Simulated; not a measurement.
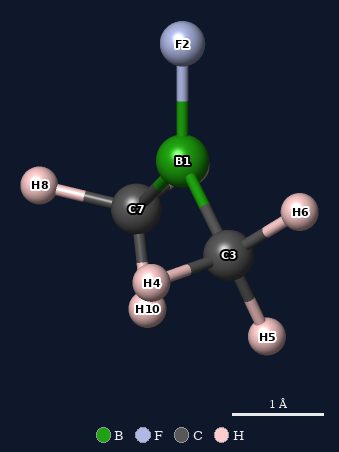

This is the input geometry for a relaxation of C2H6BF. Style: ball-and-stick. Shown from a free direction.

The run prepares the start of a later molecular dynamics calculation, from a guessed geometry.

These are results of RHF/def2-SVP, not measurements.

The input:
```yaml
crystal:
  periodic: [false, false, false]
  atoms:
    - { symbol: B, position_ang: [0.0, 0.0, 0.0] }
    - { symbol: F, position_ang: [0.0, 0.0, 1.32] }
    - { symbol: C, position_ang: [1.3856, 0.0, -0.8] }
    - { symbol: H, position_ang: [1.7152, -1.0462, -0.9702] }
    - { symbol: H, position_ang: [1.2491, 0.508, -1.7774] }
    - { symbol: H, position_ang: [2.1552, 0.5381, -0.2082] }
    - { symbol: C, position_ang: [-1.3856, 0.0, -0.8] }
    - { symbol: H, position_ang: [-1.9458, -0.9305, -0.5708] }
    - { symbol: H, position_ang: [-1.9898, 0.8797, -0.4946] }
    - { symbol: H, position_ang: [-1.1839, 0.0508, -1.8903] }
basis:
  gaussian: { orbitals: def2-SVP }
hamiltonian:
  xc: hf
relax:
  f_tol: 0.02
  max_steps: 40
output:
  orbitals: {}
```

Launched with:
```bash
dft run input.yaml --threads 1 --pin off --max-ram 2048MiB --backend cpu --events-out ev --progress --plain --runs-dir out
```

### Where does the relaxation end?

After 15 accepted moves (18 points after the start) the energy has fallen by 2.69 kcal/mol. Largest force component: 1.2 eV/Å at the start, 0.016 eV/Å at the end. The line search rejected the trial steps at points 6, 8, 10 of the run, counted from 0. The forces were under the threshold at step 5 (counted from 0), but the run went on from there. The atom that moves furthest after the best rigid fit is H10 (0.45 Å). Largest moves by element: H 0.45 Å, F 0.21 Å, C 0.10 Å, B 0.09 Å. Near-neighbour distances that change, for instance: B1–C3 1.600 → 1.577 Å, C3–H5 1.110 → 1.092 Å, C3–H4 1.110 → 1.097 Å, B1–F2 1.320 → 1.330 Å. Among the angles between lasting bonds that change: C3–B1–C7 120.0° → 124.8°, B1–C7–H10 109.5° → 113.1°, B1–C3–H6 109.5° → 112.7°. Among other motions, groups turn about B1–C7 by about 30°. The run took 32 s on 1 thread of Arm Neoverse V1, on a shared host, peak memory 0.14 GiB.

History of the run:

```
step  E − E(0), kcal/mol  largest force component, eV/Å      note
   0                0.00                         1.1845          
   1               -2.25                         0.4201          
   2               -2.51                         0.2737          
   3               -2.57                         0.0994          
   4               -2.61                         0.0776          
   5               -2.64                         0.0197          
   6               -2.14                         0.7533  rejected
   7               -2.65                         0.0174          
   8               -2.65                         0.1693  rejected
   9               -2.67                         0.0378          
  10               -2.63                         0.2518  rejected
  11               -2.67                         0.0268          
  12               -2.68                         0.0286          
  13               -2.68                         0.0498          
  14               -2.68                         0.0400          
  15               -2.69                         0.0184          
  16               -2.69                         0.0275          
  17               -2.69                         0.0221          
  18               -2.69                         0.0163
```

The structure at the end:

```xyz
10

B     0.0018   -0.0615   -0.0616
F    -0.0044   -0.2052    1.2601
C     1.3984    0.0961   -0.7777
H     1.7081   -0.8941   -1.1341
H     1.3454    0.7409   -1.6572
H     2.1775    0.4602   -0.1063
C    -1.3933   -0.0602   -0.7978
H    -2.1331   -0.6764   -0.2826
H    -1.7741    0.9692   -0.7922
H    -1.3264   -0.3693   -1.8421
```

After the run, drawn alike:

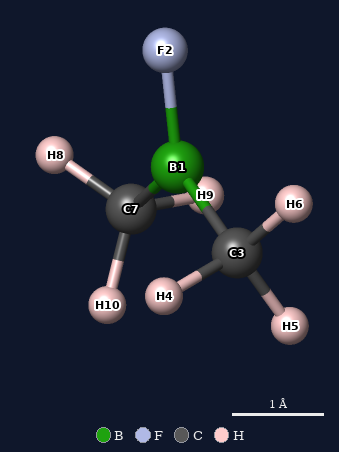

Limits of the set-up: Hartree-Fock leaves out electron correlation.
